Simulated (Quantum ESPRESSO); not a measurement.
# Gap and tunnelling decay at a withheld lattice constant: CsCl, caesium chloride type

Method. Quantum ESPRESSO 7.5 (pw.x, pwcond.x with ikind = 0), PBE, GBRV ultrasoft, cubic crystals. κ is the slowest decay along [001] at mid-gap among three points across the current.

| a (Å) | gap on the mesh (eV) | κ (1/Å) |
| --- | --- | --- |
| 3.892 | 5.154 | 0.378 |
| 4.016 | 5.321 | 0.377 |
| 4.140 | 5.217 | 0.373 |
| 4.389 | 4.499 | 0.373 |

**Question.** What are gap and κ at a = 4.264 Å?

**Worked estimate.** A line through the rows at 4.140 and 4.389 Å gives a gap of 5.217 + 0.498 × (4.499 − 5.217) = 4.86 eV and κ = 0.373 1/Å. The two-band model κ = 0.5123 √(m* E_g/4) needs m* = 0.406 at 4.140 Å; with that mass and the new gap, κ = 0.360 1/Å.

**The withheld run.** The gap is 4.838 eV and κ = 0.373 1/Å. The line misses the gap by +0.021 eV and κ by +0.0 %; the two-band estimate misses κ by −3.5 %.

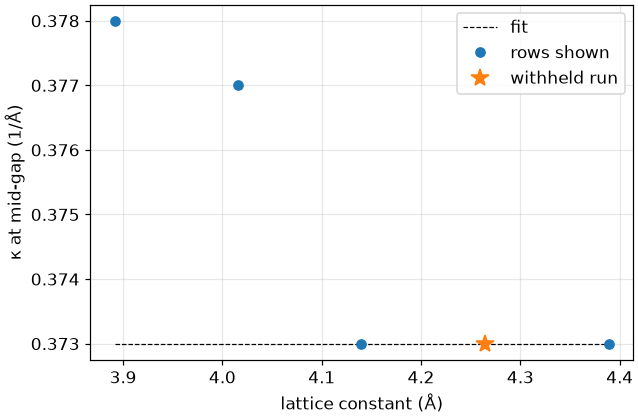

The rows shown, the fit and the withheld run.

Caveats: The structure type is imposed. Local and semilocal gaps and decay constants are too small; no spin-orbit coupling. For an indirect gap m* is a fitting number alone.

Wall times in the study that this comes from, which may hold more runs than are used here (PBE, CsCl, 2 atoms), all on 2 MPI ranks of Intel Xeon Platinum 8488C (Sapphire Rapids), shared host:

| program | run | k-mesh | cutoff | runs | wall time |
| --- | --- | --- | --- | --- | --- |
| Quantum ESPRESSO's pw.x | SCF | 6×6×6 | 40 Ry | 5 | 4.1 to 5.8 s each |
| Quantum ESPRESSO's pwcond.x | complex bands | – | – | 5 | 43 to 66 s each |

Each time is that of one step. Some steps read the files of earlier runs, which need not all be listed here.
